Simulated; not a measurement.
**Single-point calculation, with input and output: Y₂Sb₄W**

- system: Y₂Sb₄W (7 atoms in the cell)
- method: DFT, r2SCAN+rVV10, plane waves, PAW, no spin polarisation

The structure was built on a prototype by a generator; it need not be a known phase. The geometry comes from this level: r2scan-rvv10. Figures and captions count atoms from 1; the log counts them from 0 in places.

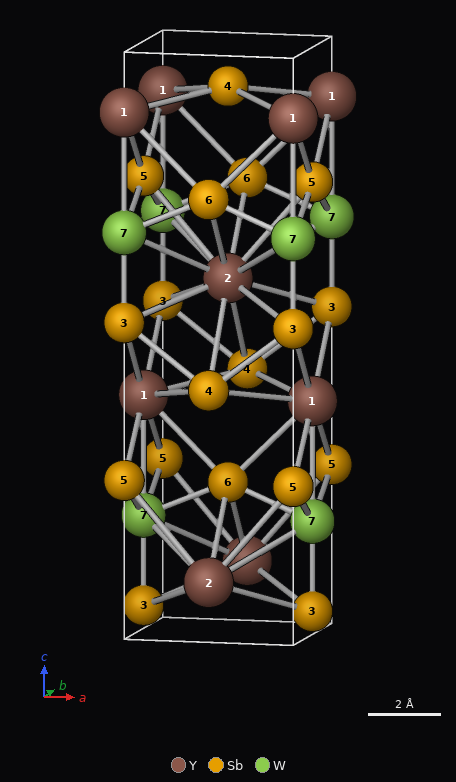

The structure (ball-and-stick view of the cell 2 times as large as that of the calculation, set on its symmetry axes, seen slightly off an axis; atoms are numbered from 1 in the order of the input). An atom can appear more than once, as a periodic image.

Input file:
```yaml
crystal:
  lattice:
    - [4.9050563126, 0.0, 0.0]
    - [0.0, 2.2317955509, 8.3528398968]
    - [0.0, -2.2317955509, 8.3528398968]
  atoms:
    - { symbol: "Y", position: [0.0, 0.1023900984, 0.1023900984] }
    - { symbol: "Y", position: [0.5, 0.8981420331, 0.8981420331] }
    - { symbol: Sb, position: [0.0, 0.4606399777, 0.4606399777] }
    - { symbol: Sb, position: [0.5, 0.5713569445, 0.5713569445] }
    - { symbol: Sb, position: [0.0, 0.7294049723, 0.7294049723] }
    - { symbol: Sb, position: [0.5, 0.2458805102, 0.2458805102] }
    - { symbol: W, position: [0.0, 0.3071849637, 0.3071849637] }
kpoints:
  mp_grid: { grid: [6, 6, 6] }
  band_path:
    path:
      - [0.0, 0.0, 0.0]
      - [0.0, -0.5, -0.5]
      - [0.0, -0.2678476282, -0.7321523718]
      - [0.0, 0.2678476282, -0.2678476282]
      - [-0.5, 0.0, 0.0]
      - [-0.5, 0.2678476282, -0.2678476282]
      - [-0.5, -0.2678476282, -0.7321523718]
      - [-0.5, -0.5, -0.5]
      - [0.0, 0.0, -0.5]
    npoints: 1
hamiltonian:
  xc: r2scan
  dispersion: rvv10
scf:
  occupations: { method: fermi_dirac, width: 0.03 }
  n_extra_bands: 5
output:
  forces: true
  stress: true
  eigenvalues: true
```

Machine: 4 threads of Arm Neoverse V1, 112 GiB of memory available, shared host.

Command:
```bash
dft run input.yaml --threads 4 --pin off --max-ram 4608MiB --backend cpu --events-out ev --progress --plain --runs-dir out
```

Output:
```
scf.n_extra_bands = 5 over 48 filled bands (N_el = 96.0): the run solves 53 bands
Engine: dft, aarch64-unknown-linux-gnu
Pseudopotentials: kind: paw
Pseudopotential: Y, paw, valence charge 11, recommended cutoff 500 eV (meta_gga), Y.paw
Pseudopotential: Sb, paw, valence charge 15, recommended cutoff 500 eV (meta_gga), Sb.paw
Pseudopotential: W, paw, valence charge 14, recommended cutoff 500 eV (meta_gga), W.paw
Functional definition: r2SCAN+rVV10
  parameter k0 = 0.174
  parameter k1 = 0.065
  parameter a1 = 4.9479
  exchange = r2scan_x(k0 = k0, k1 = k1, a1 = a1)
  correlation = r2scan_c + rvv10(11.95, 0.0093)
Crystal: 7 atoms, lattice volume = 182.878 Å³
Basis set: ecut = 500 eV, 4631 PW (Γ), exchange–correlation on 160×288×288 points (64 copies of the dense FFT grid, shifted against one another)
Bands: 53, of which v1, the nominal top of the filled ones, is band 48 counted from 1 (47 counted from 0)
Symmetry: 4 space group operations
Space group: Amm2 (ITA 38), of the structure as read, at distance tolerance 5.7e-5 Å
k-points: 52 of 216 (time reversal used)
Non-local potential: Y, projectors of the file, l = 0: 3, l = 1: 2, l = 2: 2, l = 3: 1
Non-local potential: Sb, projectors of the file, l = 0: 2, l = 1: 2, l = 2: 2, l = 3: 2
Non-local potential: W, projectors of the file, l = 0: 3, l = 1: 2, l = 2: 2, l = 3: 1
PAW form: soft (Blöchl's): semilocal exchange-correlation on the pseudo side does not see the compensation charge
rVV10 density: all electrons in the spheres
PAW frozen core: Y, regenerated for the run's functional (the file was generated under x = pbe(κ = 0.804, μ = 0.2195149727645171), c = pbe(β = 0.06672455060314922))
PAW frozen core: Sb, regenerated for the run's functional (the file was generated under x = pbe(κ = 0.804, μ = 0.2195149727645171), c = pbe(β = 0.06672455060314922))
PAW frozen core: W, regenerated for the run's functional (the file was generated under x = pbe(κ = 0.804, μ = 0.2195149727645171), c = pbe(β = 0.06672455060314922))
PAW one-centre angular grid: Y, 590 points (default); XC on 160 Gauss nodes
PAW one-centre angular grid: Sb, 590 points (default); XC on 160 Gauss nodes
PAW one-centre angular grid: W, 590 points (default); XC on 160 Gauss nodes
Initial density: superposition of atomic densities (neutral atoms: chi_scale 0, normalization atom), corrected by the library's trained network
Initial wavefunctions: pseudopotential atomic-orbital guess
Functional: x = r2scan, c = r2scan + rvv10(b = 11.95, C = 0.0093); τ floored in thin density (d = 2e-4 eV/Å³)
SCF iter   1: F=—  HF=-44101.849857 eV  |F-HF|=—  |Δ(HF+E_count)|=         —  Δρ=9.21e-3  dr2=3.58e-1  dr2_τ=9.00e-2  ethr=1.77e-3  ⟨swp⟩=6.8  Hψ=10719  notcnv=0
preconditioner: auto → Kerker (q_TF=auto, 2.450 Å⁻¹)  [metal: Δε(μ)=0.107 eV  Ē_g=6.004 eV  σ=0.030 eV  W_gap=0.48  n_scr=44 (ndim 8)  ℏωp=15.5 eV  f_vac=0.000  D(μ)=2.54/eV (n_scr^D=14)]
SCF iter   2: F=—  HF=-44101.923112 eV  |F-HF|=—  |Δ(HF+E_count)|=   7.33e-2  Δρ=4.55e-3  dr2=6.28e-2  dr2_τ=9.64e-3  ethr=3.73e-4  ⟨swp⟩=3.0  Hψ=4300  notcnv=0
SCF iter   3: F=—  HF=-44101.923690 eV  |F-HF|=—  |Δ(HF+E_count)|=   5.78e-4  Δρ=2.62e-3  dr2=2.53e-2  dr2_τ=6.52e-4  ethr=6.54e-5  ⟨swp⟩=2.3  Hψ=3252  notcnv=0
SCF iter   4: F=—  HF=-44101.923407 eV  |F-HF|=—  |Δ(HF+E_count)|=   2.84e-4  Δρ=5.31e-4  dr2=9.91e-4  dr2_τ=3.47e-5  ethr=2.64e-5  ⟨swp⟩=3.2  Hψ=4141  notcnv=0
SCF iter   5: F=—  HF=-44101.923640 eV  |F-HF|=—  |Δ(HF+E_count)|=   2.34e-4  Δρ=1.72e-4  dr2=1.49e-4  dr2_τ=7.01e-6  ethr=1.03e-6  ⟨swp⟩=2.0  Hψ=3643  notcnv=0
SCF iter   6: F=—  HF=-44101.923666 eV  |F-HF|=—  |Δ(HF+E_count)|=   2.58e-5  Δρ=5.71e-5  dr2=1.79e-5  dr2_τ=4.77e-7  ethr=1.56e-7  ⟨swp⟩=2.0  Hψ=3489  notcnv=0
SCF iter   7: F=—  HF=-44101.923831 eV  |F-HF|=—  |Δ(HF+E_count)|=   1.65e-4  Δρ=2.03e-5  dr2=1.99e-6  dr2_τ=4.60e-8  ethr=1.86e-8  ⟨swp⟩=2.0  Hψ=3563  notcnv=0
SCF iter   8: F=—  HF=-44101.923832 eV  |F-HF|=—  |Δ(HF+E_count)|=   2.45e-7  Δρ=7.47e-6  dr2=1.99e-7  dr2_τ=4.99e-9  ethr=2.07e-9  ⟨swp⟩=2.0  Hψ=3595  notcnv=0
SCF iter   9: F=-44101.923832 eV  HF=-44101.923832 eV  |F-HF|=4.82e-9  |Δ(HF+E_count)|=   6.77e-8  Δρ=2.36e-6  dr2=1.78e-8  dr2_τ=2.91e-10  ethr=1.04e-10  ⟨swp⟩=6.7  Hψ=10049  notcnv=0
SCF 1 converged in 9 iterations: F = -44101.923832 eV  dr2 = 1.78e-8
  greatest PAW one-centre occupation: 0.999 electrons in one spin orbital (limit 2), on the W atom at site 6 (counted from 0), in its partial waves of l = 0
```

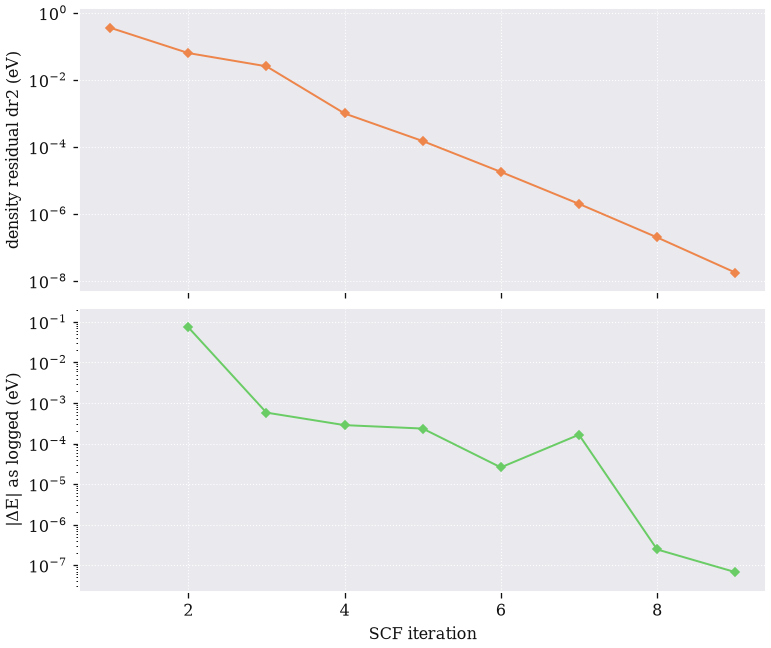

Convergence of the self-consistent field: density residual dr2 and size of the energy change against the SCF iteration. The residual falls at every step.

```
NSCF: frozen V_eff on 9 k-points
SCF converged after 9 iterations
Free energy (F): -44101.923832 eV
Harris-Foulkes:  -44101.923832 eV  (|F-HF|=4.82e-9)
Internal energy: -44101.916268 eV  (E = F + TS)
E sigma→0 (E₀):  -44101.920050 eV
Entropy (-TS):   -0.007564 eV (-1.081 meV/atom)
Fermi energy:    12.581279 eV
--- Per-component energies (eV) ---
  E_band       = -1013.638999
  E_kinetic    = 1890.656896
  E_local      = -8619.123165  (includes V_loc(G=0)·N_el)
  E_nonlocal   = 1558.971757
  E_hartree    = 3738.368832
  E_xc         = -1082.683930
  E_vxc        = -1116.265891  (∫ρ·V_xc dr)
  E_paw        = -32690.451087  (= ΣΔE_a)
  E_vpaw       = -2270.282224  (= ΣTr[D̂ρ^β])
  E_aug_tail   = -0.000028  (compensation charges beyond the density's cutoff)
  E_vtau       = 65.664679  (kinetic-family band-sum trace: ∫τ·v_τ [+ j·A + Jᵃ·Aᵃ] dr)
  E_ewald      = -8898.783835
  E_core_change = 1.128292  (= ΣΔE_core)
  E_smearing   = -0.007564  (= −TS)
  E_closure    = -0.000000  (closes the sum)
  Σ components = -44101.923832   (vs F -44101.923832, Δ=0.00e0)
--- Forces (eV/Å), atoms counted from 1 ---
  atom   1  Y      0.00000000     0.00000000     0.00155064
  atom   2  Y      0.00000000     0.00000000     0.00031163
  atom   3  Sb     0.00000000     0.00000000    -0.00208753
  atom   4  Sb     0.00000000     0.00000000     0.00000096
  atom   5  Sb     0.00000000     0.00000000    -0.00004886
  atom   6  Sb     0.00000000     0.00000000     0.00015033
  atom   7  W      0.00000000     0.00000000     0.00014077
  max |Σ_I F_I| component: 1.79e-5 eV/Å
--- Stress (GPa, compression-positive) ---
        0.004028       0.000000       0.000000
        0.000000      -0.003125       0.000000
        0.000000       0.000000       0.006020
  P = ⅓ Tr σ = 0.0023 GPa (0.023 kbar)
--- Band table (eV; the first three rows and the last of 52) ---
  k-point 0: bands = ["-63.0937", "-32.8447", "-32.5678", "-26.8988", "-26.8295", "-26.8153", "-17.7424", "-17.6943", "-17.6653", "-17.5678", "-17.5356", "-17.5118", "-17.4544", "-17.4474", "-17.3933", "-17.3889", "-17.3879", "-17.3813", "-17.3573", "-17.3254", "-17.2689", "-17.2670", "-17.2663", "-17.2543", "-17.2236", "-17.2120", "-12.1497", "-12.1076", "-12.1059", "-11.9444", "-11.9026", "-11.8860", "-0.2093", "1.3054", "3.4123", "3.7731", "7.3556", "7.5811", "7.8476", "8.5499", "9.0243", "9.8318", "9.8727", "10.8822", "11.2398", "11.3049", "11.6763", "12.7141", "12.9228", "13.0827", "13.3042", "13.7706", "13.8807"]
  k-point 1: bands = ["-63.0937", "-32.8445", "-32.5674", "-26.8988", "-26.8306", "-26.8142", "-17.7403", "-17.6893", "-17.6653", "-17.5734", "-17.5351", "-17.5119", "-17.4547", "-17.4530", "-17.3930", "-17.3895", "-17.3881", "-17.3814", "-17.3578", "-17.3253", "-17.2684", "-17.2676", "-17.2665", "-17.2542", "-17.2238", "-17.2112", "-12.1479", "-12.1165", "-12.1046", "-11.9420", "-11.9166", "-11.8826", "0.0064", "1.3514", "3.3683", "3.6915", "7.5144", "7.5692", "7.9590", "8.4968", "8.9793", "9.2908", "9.7928", "10.6393", "10.7754", "11.1233", "11.4958", "12.1915", "12.6382", "13.1267", "13.8731", "14.0552", "14.3233"]
  k-point 2: bands = ["-63.0937", "-32.8440", "-32.5668", "-26.8989", "-26.8326", "-26.8121", "-17.7357", "-17.6782", "-17.6655", "-17.5848", "-17.5338", "-17.5123", "-17.4649", "-17.4551", "-17.3922", "-17.3909", "-17.3886", "-17.3816", "-17.3587", "-17.3251", "-17.2687", "-17.2675", "-17.2669", "-17.2540", "-17.2241", "-17.2096", "-12.1442", "-12.1344", "-12.1021", "-11.9438", "-11.9373", "-11.8761", "0.5947", "1.4700", "2.6403", "4.0328", "7.3644", "7.9252", "8.0818", "8.3847", "8.4385", "9.4473", "9.5793", "9.8597", "10.2177", "11.0640", "11.1638", "11.7159", "12.6324", "12.9432", "13.3423", "13.9888", "14.4092"]
  k-point 51: bands = ["-63.0937", "-32.8445", "-32.5675", "-26.9040", "-26.8298", "-26.8127", "-17.7394", "-17.6724", "-17.6649", "-17.5674", "-17.5316", "-17.5068", "-17.4688", "-17.4552", "-17.4062", "-17.3988", "-17.3880", "-17.3657", "-17.3559", "-17.3066", "-17.2917", "-17.2881", "-17.2633", "-17.2490", "-17.2234", "-17.2085", "-12.1473", "-12.1206", "-12.1054", "-11.9593", "-11.8974", "-11.8839", "1.3043", "1.6327", "2.0557", "2.6300", "7.3456", "8.1213", "8.4073", "8.4500", "8.8402", "8.8426", "9.3628", "10.3780", "10.4609", "10.9329", "11.3638", "12.9845", "13.2266", "13.3222", "13.7617", "14.0076", "14.1435"]
```

Results in brief:

```tsv
quantity	value
outcome	converged
space group (tolerance 0.01 Å)	Amm2 (38)
electrons treated	96
free energy	−44101.9238 eV
Fermi energy	12.581 eV
band gap	none (metallic)
pressure	0.00 GPa
largest force (length of the vector)	0.002 eV/Å
wall time	52 s (CPU time 3.4 min)
peak memory	1.5 GiB
```

Spin–orbit coupling is left out, which matters for W.
